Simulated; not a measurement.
# Geometry relaxation of GeSi$_{30}$C$_{32}$ (charge +1) (part 1 of 3)

- system: GeSi$_{30}$C$_{32}$ (defect cell, 63 atoms in the cell, total charge +1)
- method: DFT, PBEsol, PAW, plane waves

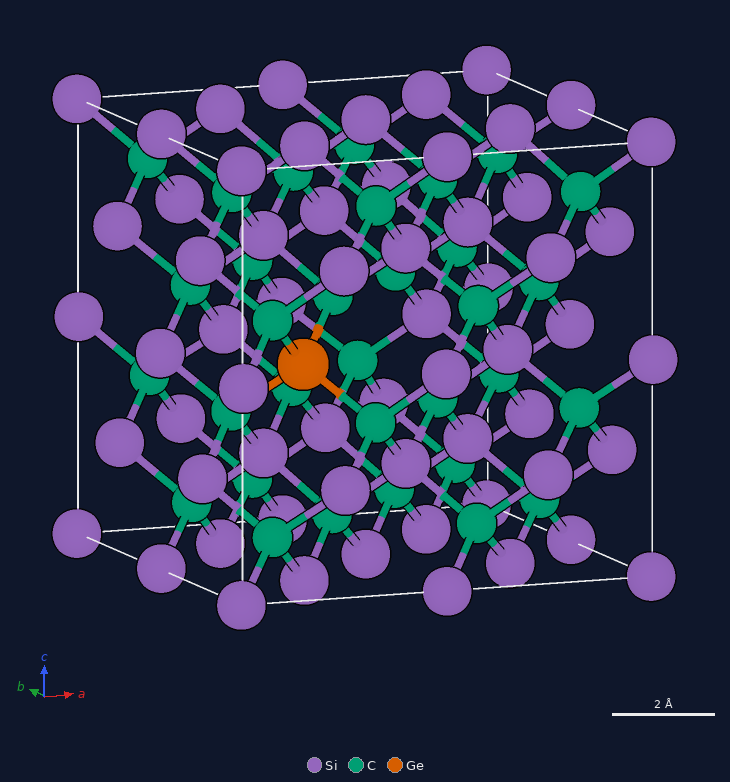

The starting structure (ball-and-stick view of the cell of the calculation, seen slightly off an axis). An atom can appear more than once, as a periodic image.

### The input
```yaml
crystal:
  lattice:
    - [8.713706, 0.000000, 0.000000]
    - [0.000000, 8.713706, 0.000000]
    - [0.000000, 0.000000, 8.713706]
  atoms:
    - { symbol: Si, position: [0.998077, 0.001874, 0.999180] }
    - { symbol: Si, position: [0.003435, 0.003044, 0.497795] }
    - { symbol: Si, position: [0.004258, 0.503890, 0.000512] }
    - { symbol: Si, position: [0.999410, 0.498566, 0.497486] }
    - { symbol: Si, position: [0.500398, 0.002221, 0.998158] }
    - { symbol: Si, position: [0.496873, 0.999757, 0.499089] }
    - { symbol: Si, position: [0.500627, 0.497351, 0.001868] }
    - { symbol: Si, position: [0.251729, 0.250403, 0.998680] }
    - { symbol: Si, position: [0.246142, 0.747315, 0.001833] }
    - { symbol: Si, position: [0.255543, 0.752587, 0.493081] }
    - { symbol: Si, position: [0.753103, 0.248115, 0.005690] }
    - { symbol: Si, position: [0.747023, 0.247951, 0.498118] }
    - { symbol: Si, position: [0.750533, 0.752426, 0.000341] }
    - { symbol: Si, position: [0.748551, 0.745056, 0.497266] }
    - { symbol: Si, position: [0.251023, 0.999304, 0.247368] }
    - { symbol: Si, position: [0.249092, 0.003047, 0.751669] }
    - { symbol: Si, position: [0.250061, 0.495291, 0.251726] }
    - { symbol: Si, position: [0.251414, 0.499192, 0.751752] }
    - { symbol: Si, position: [0.746484, 0.000660, 0.250352] }
    - { symbol: Si, position: [0.750190, 0.994251, 0.750638] }
    - { symbol: Si, position: [0.750429, 0.500222, 0.251115] }
    - { symbol: Si, position: [0.751203, 0.500514, 0.748945] }
    - { symbol: Si, position: [0.002027, 0.248711, 0.249503] }
    - { symbol: Si, position: [0.995952, 0.247655, 0.752032] }
    - { symbol: Si, position: [0.001838, 0.750450, 0.249525] }
    - { symbol: Si, position: [0.996896, 0.751992, 0.748038] }
    - { symbol: Si, position: [0.498208, 0.248207, 0.252165] }
    - { symbol: Si, position: [0.499814, 0.253179, 0.746492] }
    - { symbol: Si, position: [0.502811, 0.748297, 0.250867] }
    - { symbol: Si, position: [0.500857, 0.750918, 0.750345] }
    - { symbol: C, position: [0.122884, 0.124597, 0.126684] }
    - { symbol: C, position: [0.123583, 0.125846, 0.625337], spin: 0.125 }
    - { symbol: C, position: [0.125408, 0.620834, 0.125267] }
    - { symbol: C, position: [0.124115, 0.625754, 0.624525] }
    - { symbol: C, position: [0.621110, 0.124089, 0.126148] }
    - { symbol: C, position: [0.626160, 0.126610, 0.626097] }
    - { symbol: C, position: [0.622210, 0.626508, 0.123925] }
    - { symbol: C, position: [0.625392, 0.626911, 0.623776], spin: 0.125 }
    - { symbol: C, position: [0.371179, 0.378995, 0.123349] }
    - { symbol: C, position: [0.371203, 0.373902, 0.626497], spin: 0.125 }
    - { symbol: C, position: [0.376301, 0.875724, 0.122529] }
    - { symbol: C, position: [0.375852, 0.874342, 0.624110] }
    - { symbol: C, position: [0.875140, 0.372976, 0.125795] }
    - { symbol: C, position: [0.875350, 0.377611, 0.626176] }
    - { symbol: C, position: [0.871230, 0.877054, 0.123849] }
    - { symbol: C, position: [0.874325, 0.872801, 0.621445] }
    - { symbol: C, position: [0.374363, 0.123531, 0.373697], spin: 0.125 }
    - { symbol: C, position: [0.374600, 0.121381, 0.873107] }
    - { symbol: C, position: [0.373090, 0.630275, 0.374461], spin: 0.125 }
    - { symbol: C, position: [0.374688, 0.623916, 0.870599] }
    - { symbol: C, position: [0.873588, 0.128413, 0.374654] }
    - { symbol: C, position: [0.874432, 0.122581, 0.873194] }
    - { symbol: C, position: [0.877765, 0.626647, 0.373000] }
    - { symbol: C, position: [0.875165, 0.629330, 0.877344] }
    - { symbol: C, position: [0.124523, 0.380456, 0.375418], spin: 0.125 }
    - { symbol: C, position: [0.124486, 0.374962, 0.879132] }
    - { symbol: C, position: [0.123424, 0.872177, 0.376380] }
    - { symbol: C, position: [0.121143, 0.878838, 0.874493] }
    - { symbol: C, position: [0.626296, 0.372922, 0.373921], spin: 0.125 }
    - { symbol: C, position: [0.625912, 0.372599, 0.878069] }
    - { symbol: C, position: [0.632352, 0.874580, 0.376628] }
    - { symbol: C, position: [0.624735, 0.874548, 0.874504] }
    - { symbol: Ge, position: [0.247910, 0.248338, 0.496609], spin: 0.125 }
  symmetry: { detect: false }
kpoints:
  mp_grid: { grid: [1, 1, 1], shift: [0.25, 0.25, 0.25] }
hamiltonian:
  xc: pbesol
total_charge: 1
magnetization:
  spin_polarized: true
scf:
  occupations: { method: fermi_dirac, width: 0.01 }
relax:
  f_tol: 0.03
  max_steps: 80
  escape_saddle: false
  adjacent_minimum: "off"
output:
  forces: true
  eigenvalues: true
  populations: true
  charged_corrections: { epsilon: 9.7 }
```

Run as:
```bash
dft run in.yaml --threads 4 --pin off --max-ram 61750MiB --runs-dir r --events-out ev --progress --plain --backend cuda --devices 0, --max-vram 37GiB
```

### The program's output
```
Pseudopotentials: kind: paw
Functional definition: PBEsol
  exchange = pbesol_x
  correlation = pbesol_c
Crystal: 63 atoms, lattice volume = 661.620 Å³
Basis set: ecut = 420 eV, 13037 PW (Γ), exchange–correlation on 120×120×120 points (8 copies of the dense FFT grid, shifted against one another)
Bands: 194, of which v1, the nominal top of the filled ones, is band 131 counted from 1 (130 counted from 0)
Symmetry: 1 space group operations
k-points: 1
Non-local potential: Si, projectors of the file, l = 0: 2, l = 1: 2, l = 2: 2
Non-local potential: C, projectors of the file, l = 0: 2, l = 1: 2, l = 2: 1
Non-local potential: Ge, projectors of the file, l = 0: 2, l = 1: 2, l = 2: 3, l = 3: 1
PAW form: soft (Blöchl's): semilocal exchange-correlation on the pseudo side does not see the compensation charge
PAW frozen core: Si, regenerated for the run's functional, and the local potential with it (the file was generated under x = pbe(κ = 0.804, μ = 0.2195149727645171), c = pbe(β = 0.06672455060314922))
PAW frozen core: C, regenerated for the run's functional, and the local potential with it (the file was generated under x = pbe(κ = 0.804, μ = 0.2195149727645171), c = pbe(β = 0.06672455060314922))
PAW frozen core: Ge, regenerated for the run's functional, and the local potential with it (the file was generated under x = pbe(κ = 0.804, μ = 0.2195149727645171), c = pbe(β = 0.06672455060314922))
PAW one-centre angular grid: Si, 110 points (default); XC on 64 Gauss nodes
PAW one-centre angular grid: C, 110 points (default); XC on 64 Gauss nodes
PAW one-centre angular grid: Ge, 590 points (default); XC on 64 Gauss nodes
Initial density: superposition of atomic densities (chi_scale 0.1, normalization cell)
Starting moments: Σ|m| = 1 μB on 8 of 63 sites
Initial wavefunctions: pseudopotential atomic-orbital guess
Functional: x = pbesol(κ = 0.804, μ = 0.12345679012345678), c = pbesol(β = 0.046)
SCF iter   1: F=—  HF=-30859.816840 eV  |F-HF|=—  |Δ(HF+E_count)|=         —  Δρ=7.35e-2 (↑7.30e-2 ↓7.35e-2)  dr2=1.71e2  dr2_m=2.45e-1  M=0.999 μB ∫|m|=1.102 μB  β_m=0.30  ethr=3.10e-3  ⟨swp⟩=6.0  Hψ=1756  notcnv=0  defer=47
preconditioner: auto → Resta (q_TF=auto, 2.336 Å⁻¹)  ε∞=4.1  [insulator: Δε(μ)=0.087 eV  Ē_g=13.200 eV  σ=0.010 eV  W_gap=0.97  n_scr=146 (ndim 8)  ℏωp=23.3 eV  f_vac=0.000  D(μ)=2.60/eV (n_scr^D=6)  ε∞_Penn≈4.1]
spin=Collinear: Resta preconditioning applied to the charge; magnetization (m = ρ↑ − ρ↓) channel mixes plain (no charge-response kernel on spin).
SCF iter   2: F=—  HF=-30823.269290 eV  |F-HF|=—  |Δ(HF+E_count)|=    3.65e1  Δρ=4.19e-2 (↑4.19e-2 ↓4.10e-2)  dr2=5.38e1  dr2_m=1.50e-1  M=0.997 μB ∫|m|=1.093 μB  β_m=0.30  ethr=3.10e-3  ⟨swp⟩=3.0  Hψ=729  notcnv=0  defer=110
SCF iter   3: F=—  HF=-30809.316578 eV  |F-HF|=—  |Δ(HF+E_count)|=    1.40e1  Δρ=1.89e-2 (↑1.89e-2 ↓1.76e-2)  dr2=1.10e1  dr2_m=2.78e-2  M=0.945 μB ∫|m|=1.007 μB  β_m=0.30  ethr=3.10e-3  ⟨swp⟩=3.0  Hψ=560  notcnv=0  defer=110
SCF iter   4: F=—  HF=-30808.112186 eV  |F-HF|=—  |Δ(HF+E_count)|=    1.20e0  Δρ=1.35e-2 (↑1.35e-2 ↓1.16e-2)  dr2=2.87e0  dr2_m=1.02e-1  M=1.000 μB ∫|m|=1.145 μB  β_m=0.30  ethr=3.10e-3  ⟨swp⟩=2.0  Hψ=453  notcnv=0  defer=110
SCF iter   5: F=—  HF=-30807.651429 eV  |F-HF|=—  |Δ(HF+E_count)|=   4.61e-1  Δρ=6.27e-3 (↑6.27e-3 ↓6.13e-3)  dr2=8.92e-1  dr2_m=3.79e-2  M=1.000 μB ∫|m|=1.144 μB  β_m=0.30  ethr=1.10e-3  ⟨swp⟩=2.5  Hψ=473  notcnv=0  defer=116
SCF iter   6: F=—  HF=-30807.618058 eV  |F-HF|=—  |Δ(HF+E_count)|=   3.34e-2  Δρ=3.78e-3 (↑2.71e-3 ↓3.78e-3)  dr2=3.92e-1  dr2_m=1.89e-2  M=1.000 μB ∫|m|=1.136 μB  β_m=0.30  ethr=3.42e-4  ⟨swp⟩=3.0  Hψ=473  notcnv=0  defer=113
SCF iter   7: F=—  HF=-30807.620658 eV  |F-HF|=—  |Δ(HF+E_count)|=   2.60e-3  Δρ=2.86e-3 (↑2.86e-3 ↓2.72e-3)  dr2=2.90e-2  dr2_m=3.98e-2  M=1.000 μB ∫|m|=1.210 μB  β_m=0.30  ethr=1.50e-4  ⟨swp⟩=2.0  Hψ=279  notcnv=0  defer=113
SCF iter   8: F=—  HF=-30807.642446 eV  |F-HF|=—  |Δ(HF+E_count)|=   2.18e-2  Δρ=2.30e-3 (↑2.30e-3 ↓1.89e-3)  dr2=7.69e-3  dr2_m=2.50e-2  M=1.000 μB ∫|m|=1.213 μB  β_m=0.30  ethr=1.11e-5  ⟨swp⟩=3.0  Hψ=513  notcnv=0  defer=113
SCF iter   9: F=—  HF=-30807.658607 eV  |F-HF|=—  |Δ(HF+E_count)|=   1.62e-2  Δρ=1.68e-3 (↑1.68e-3 ↓1.52e-3)  dr2=2.45e-3  dr2_m=1.50e-2  M=1.000 μB ∫|m|=1.211 μB  β_m=0.30  ethr=2.95e-6  ⟨swp⟩=2.5  Hψ=623  notcnv=0  defer=113
SCF iter  10: F=—  HF=-30807.667365 eV  |F-HF|=—  |Δ(HF+E_count)|=   8.76e-3  Δρ=1.23e-3 (↑1.23e-3 ↓1.23e-3)  dr2=5.79e-4  dr2_m=9.12e-3  M=1.000 μB ∫|m|=1.203 μB  β_m=0.30  ethr=9.38e-7  ⟨swp⟩=2.5  Hψ=510  notcnv=0  defer=113
Mixer restart at iter 10: flushing history
spin-set hold released at iteration 10 (site moments contracting): the magnetisation degrees of freedom join the quasi-Newton model from the next iteration; the mixer history was flushed
SCF iter  11: F=—  HF=-30807.672920 eV  |F-HF|=—  |Δ(HF+E_count)|=   5.55e-3  Δρ=9.79e-4 (↑9.55e-4 ↓9.79e-4)  dr2=1.90e-4  dr2_m=5.64e-3  M=1.000 μB ∫|m|=1.200 μB  β_m=0.65  ethr=2.22e-7  ⟨swp⟩=3.0  Hψ=525  notcnv=0  defer=113
SCF iter  12: F=—  HF=-30807.682386 eV  |F-HF|=—  |Δ(HF+E_count)|=   9.47e-3  Δρ=3.94e-4 (↑3.94e-4 ↓2.18e-4)  dr2=4.13e-3  dr2_m=2.50e-4  M=1.000 μB ∫|m|=1.175 μB  β_m=0.54  ethr=7.29e-8  ⟨swp⟩=3.5  Hψ=768  notcnv=0  defer=113
SCF iter  13: F=—  HF=-30807.682209 eV  |F-HF|=—  |Δ(HF+E_count)|=   1.78e-4  Δρ=1.48e-4 (↑1.48e-4 ↓1.35e-4)  dr2=8.79e-5  dr2_m=1.10e-4  M=1.000 μB ∫|m|=1.170 μB  β_m=0.77  ethr=7.29e-8  ⟨swp⟩=2.5  Hψ=585  notcnv=0  defer=113
SCF iter  14: F=—  HF=-30807.682372 eV  |F-HF|=—  |Δ(HF+E_count)|=   1.63e-4  Δρ=1.04e-4 (↑9.56e-5 ↓1.04e-4)  dr2=1.31e-4  dr2_m=4.78e-5  M=1.000 μB ∫|m|=1.159 μB  β_m=0.88  ethr=3.37e-8  ⟨swp⟩=2.0  Hψ=518  notcnv=0  defer=113
SCF iter  15: F=—  HF=-30807.682473 eV  |F-HF|=—  |Δ(HF+E_count)|=   1.02e-4  Δρ=5.42e-5 (↑5.42e-5 ↓4.70e-5)  dr2=1.33e-5  dr2_m=1.40e-5  M=1.000 μB ∫|m|=1.146 μB  β_m=0.94  ethr=3.37e-8  ⟨swp⟩=2.0  Hψ=522  notcnv=0  defer=113
SCF iter  16: F=—  HF=-30807.682509 eV  |F-HF|=—  |Δ(HF+E_count)|=   3.56e-5  Δρ=2.91e-5 (↑2.88e-5 ↓2.91e-5)  dr2=1.62e-6  dr2_m=4.85e-6  M=1.000 μB ∫|m|=1.142 μB  β_m=0.97  ethr=5.09e-9  ⟨swp⟩=16.0  Hψ=2320  notcnv=0
SCF iter  17: F=—  HF=-30807.682525 eV  |F-HF|=—  |Δ(HF+E_count)|=   1.60e-5  Δρ=2.32e-5 (↑2.32e-5 ↓1.24e-5)  dr2=3.94e-6  dr2_m=1.58e-6  M=1.000 μB ∫|m|=1.140 μB  β_m=0.96  ethr=6.22e-10  ⟨swp⟩=5.5  Hψ=1357  notcnv=0
SCF iter  18: F=—  HF=-30807.682530 eV  |F-HF|=—  |Δ(HF+E_count)|=   4.57e-6  Δρ=1.41e-5 (↑7.42e-6 ↓1.41e-5)  dr2=4.94e-6  dr2_m=2.79e-7  M=1.000 μB ∫|m|=1.140 μB  β_m=0.86  ethr=6.22e-10  ⟨swp⟩=5.0  Hψ=1298  notcnv=0
SCF iter  19: F=-30807.682529 eV  HF=-30807.682530 eV  |F-HF|=4.97e-7  |Δ(HF+E_count)|=   1.29e-7  Δρ=8.18e-6 (↑8.18e-6 ↓4.58e-6)  dr2=6.79e-7  dr2_m=1.81e-7  M=1.000 μB ∫|m|=1.140 μB  ethr=6.22e-10  ⟨swp⟩=3.0  Hψ=822  notcnv=0
SCF 1 converged in 19 iterations: F = -30807.682529 eV  dr2 = 6.79e-7
relax step   1: F+E_penalty+E_count = -30807.68252920 eV  Δ(F+E_penalty+E_count) = +0.000e0 eV  max|allowed force component| = 2.915e0 eV/Å  Δτ_max = 0.0000 Å  (19 SCF iters, dr2 threshold 2.25e-5 eV, accepted)
Initial density: handed on by an earlier stage of this run
Starting moments: Σ|m| = 1 μB on 8 of 63 sites; this step starts from the density that it was given
Initial wavefunctions: those handed on with the density
preconditioner: auto → Resta (q_TF=auto, 2.336 Å⁻¹)  ε∞=4.8  [insulator: Δε(μ)=0.552 eV  Ē_g=11.768 eV  σ=0.010 eV  W_gap=1.00  n_scr=146 (ndim 8)  ℏωp=22.9 eV  f_vac=0.000  D(μ)=0.00/eV (n_scr^D=0)  ε∞_Penn≈4.8]
spin=Collinear: Resta preconditioning applied to the charge; magnetization (m = ρ↑ − ρ↓) channel mixes plain (no charge-response kernel on spin).
relax step   2: F+E_penalty+E_count = -30808.98925729 eV  Δ(F+E_penalty+E_count) = -1.307e0 eV  max|allowed force component| = 1.014e0 eV/Å  Δτ_max = 0.1297 Å  (10 SCF iters, dr2 threshold 1.00e-4 eV, accepted)
preconditioner: auto → Resta (q_TF=auto, 2.336 Å⁻¹)  ε∞=4.8  [insulator: Δε(μ)=0.625 eV  Ē_g=11.772 eV  σ=0.010 eV  W_gap=1.00  n_scr=146 (ndim 8)  ℏωp=22.9 eV  f_vac=0.000  D(μ)=0.00/eV (n_scr^D=0)  ε∞_Penn≈4.8]
spin=Collinear: Resta preconditioning applied to the charge; magnetization (m = ρ↑ − ρ↓) channel mixes plain (no charge-response kernel on spin).
```

Run time: the PBEsol relaxation behind this (63 atoms in its input) took 41 s of wall time on one NVIDIA H100 GPU, with 4 threads of AMD EPYC 7R13. The host was shared with other jobs. The program was a development build.
